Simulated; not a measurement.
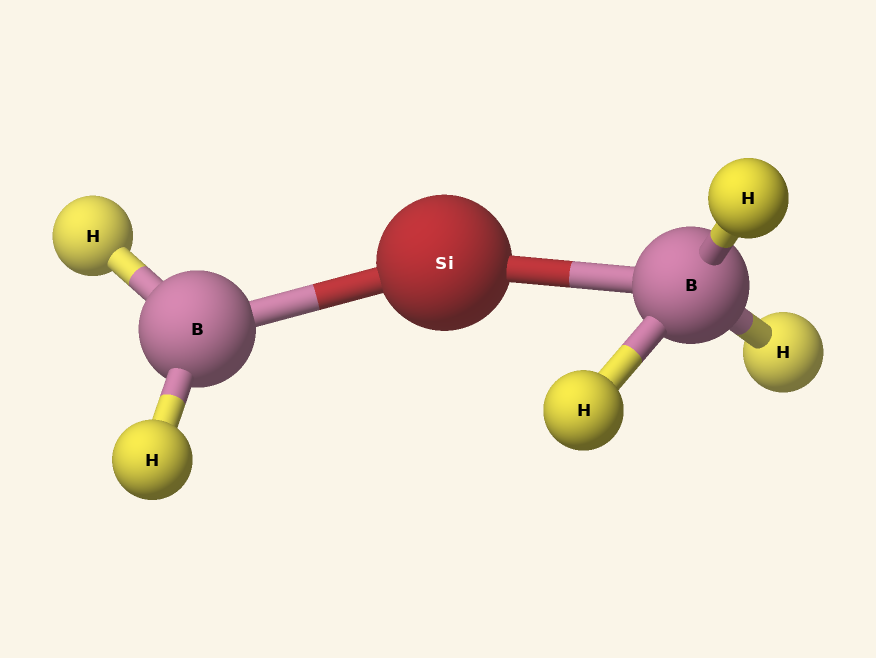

A ball-and-stick model of a molecule. Every bond is drawn as one stick, whatever its order.

State: neutral, doublet.

> Which formula does it have?

B2H5Si, 8 atoms: 2 boron, 5 hydrogen and 1 silicon.

> How many sets of symmetry-equivalent atoms are there?

7: 1 B, 1 B, 1 Si, 1 H, 1 H, 2 H, 1 H.

> Count the bonded pairs by element.

5 B–H, 2 B–Si. Sticks follow a distance rule.

The parts below concern this one geometry. Atoms keep their numbers from picture to picture. Computed geometry: PBE0-D4/def2-TZVP optimisation. No frequency run is at hand to confirm it as a minimum.

**Electronic properties**

No frequency run is at hand to confirm it as a minimum. Level of theory: UKS PBE0-D4/def2-TZVPP.

> What is the ⟨S²⟩ of the determinant?

0.757.

> What is the dispersion correction?

−10.4 kJ/mol.

> What is the HOMO energy (Kohn–Sham orbital)?

−6.66 eV.

**Dipole moment**

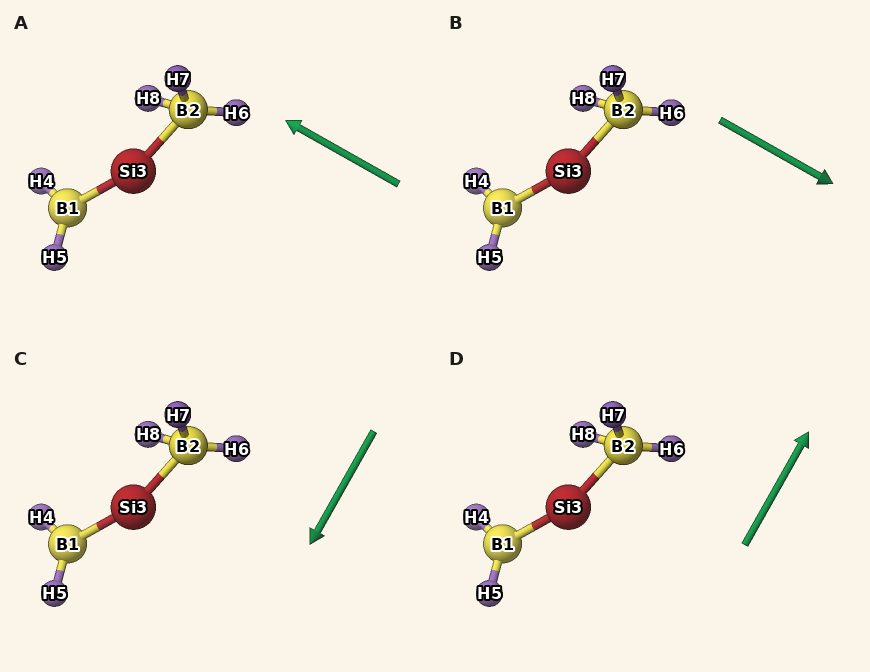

The same molecule four times, each with an arrow. No frequency run is at hand to confirm it as a minimum. Method: UKS PBE0-D4/def2-TZVP.

> Which arrow points along the dipole moment, from the negative to the positive end?

C. The dipole moment is 0.68 D; it points from the side of H6, H7 to the side of H5 (the outermost atoms at the two ends).

**Charges**

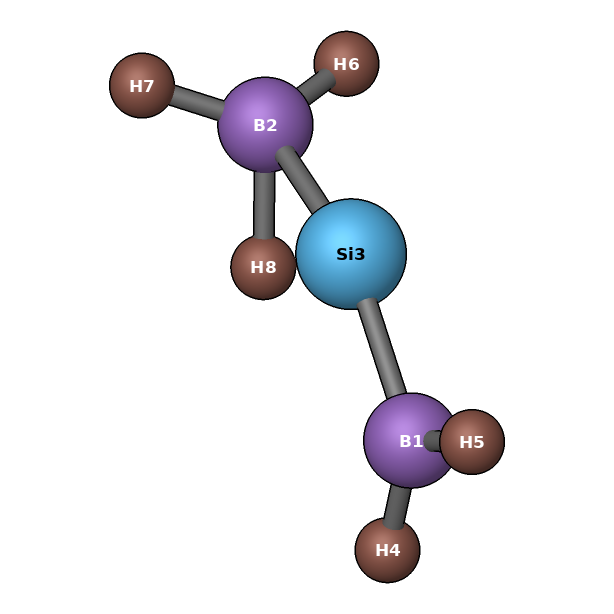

The questions are on Mulliken charges. No frequency run is at hand to confirm it as a minimum. Properties computed with UKS PBE0-D4/def2-TZVP.

Give the Mulliken charges atom by atom.

```
atom  value (e)
  B1      −0.16
  B2      −0.26
 Si3       0.15
  H4       0.05
  H5       0.05
  H6       0.04
  H7       0.04
  H8       0.09
```

Mulliken values depend strongly on the basis set and can even reverse the polarity of a bond.

Wall-clock times with 8 atoms in the input: PBE0-D4/def2-TZVPP, 3.9 s; PBE0-D4/def2-TZVP, 23 s. They ran on 2 threads of Arm Neoverse V2. Launch command: `dft run in.yaml --threads 2 --pin off --events-out ev --progress --plain --max-ram 4352MiB`. Each time covers all that its run computed. The hosts were shared, so the times are rough. The program was a development build.
